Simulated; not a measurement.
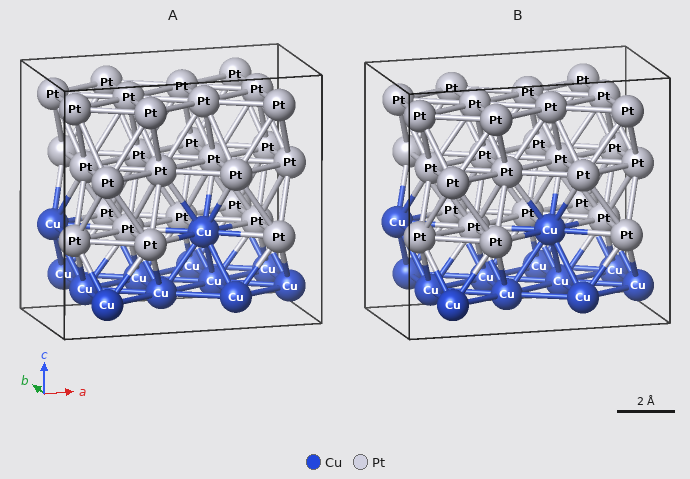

Two geometries of a crystal of Cu5Pt11 (a generated structure, set up in P1) (coarse preliminary run), drawn at one scale. One is the start of a relaxation, the other its converged end. A ball-and-stick model of the larger cell on standard axes (2 times the calculation's cell), seen slightly off an axis.

All numbers below come from an electronic-structure code, DFT r2SCAN, scalar-relativistic, plane waves, PAW. (plane-wave cutoff 500 eV; k-point mesh 3 × 3 × 2; occupations gaussian; smearing width 0.1 eV; mesh shifted by (0, 0, 0.5); no spin polarisation; cell and atoms relaxed; force threshold 0.04 eV/Å; at most 50 steps)

Q: Which one is relaxed?

A: Structure A is the relaxed one. Case: elements placed on the hcp lattice with like neighbours. A Pt atom moves most relative to the cell: 0.17 Å along [0 −1 3]. Largest moves by element: Pt 0.17 Å, Cu 0.11 Å. The volume changes by −1.3 %, with a 9.541 → 9.426 Å (−1.2 %), b 5.508 → 5.443 Å (−1.2 %), c 8.814 → 8.914 Å (+1.1 %). Among the contacts that change: Pt–Pt 2.686 → 2.872 Å, Cu–Pt 2.782 → 2.623 Å, Pt–Pt 2.710 → 2.868 Å, Pt–Pt 2.734 → 2.872 Å. Within 0.06 Å the space group is P1 at the start and P3m1 at the end; at a tighter tolerance small leftover displacements or strains of the cell lower it. After 3 accepted moves (4 points after the start) the energy has fallen by 73.1 meV per atom. Largest force component: 2.3 eV/Å at the start, 0.013 eV/Å at the end. The pressure goes from 0.71 to 0.08 GPa. The SCF was repeated once at an unchanged geometry on a basis and grid sized afresh for the cell, which shifted the energy by 0.1 meV per atom at most. Cost: 6 min on 4 threads of Intel(R) Xeon(R) Processor @ 2.50GHz (Skylake/Cascade Lake), on a shared host, peak memory 1.8 GiB.

Limits of the set-up: the k-point mesh is coarse for a cell with partly filled bands.
